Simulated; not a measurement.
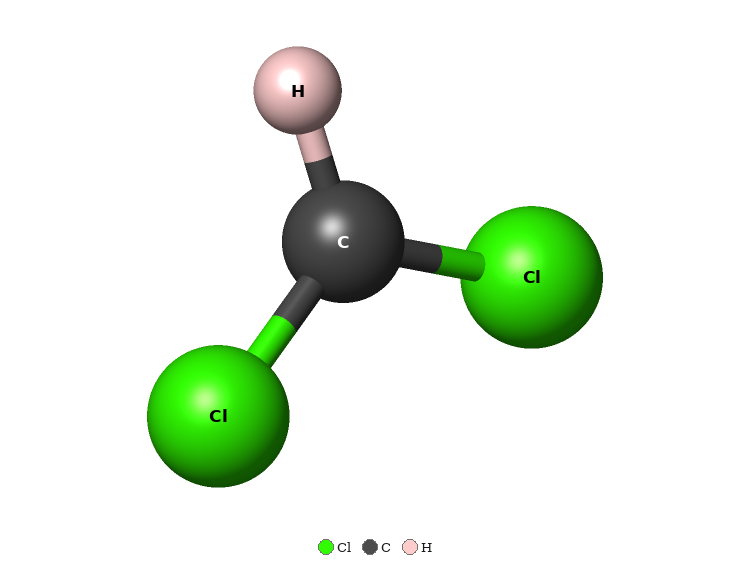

The species has charge +1 and is a spin singlet. The computed structure is the end point of a PBE0-D4/def2-TZVP optimisation. No frequency run is at hand to confirm it as a minimum. Method: RKS PBE0-D4/def2-TZVPP.

### What is the HOMO energy (Kohn–Sham orbital)?

−16.40 eV.

### What is the HOMO–LUMO gap?

5.97 eV.

Time and hardware: the PBE0-D4/def2-TZVPP run behind this (4 atoms in its input) took 1.2 s of wall time on 2 threads of Arm Neoverse V1. The host was shared, and the program was a development build.
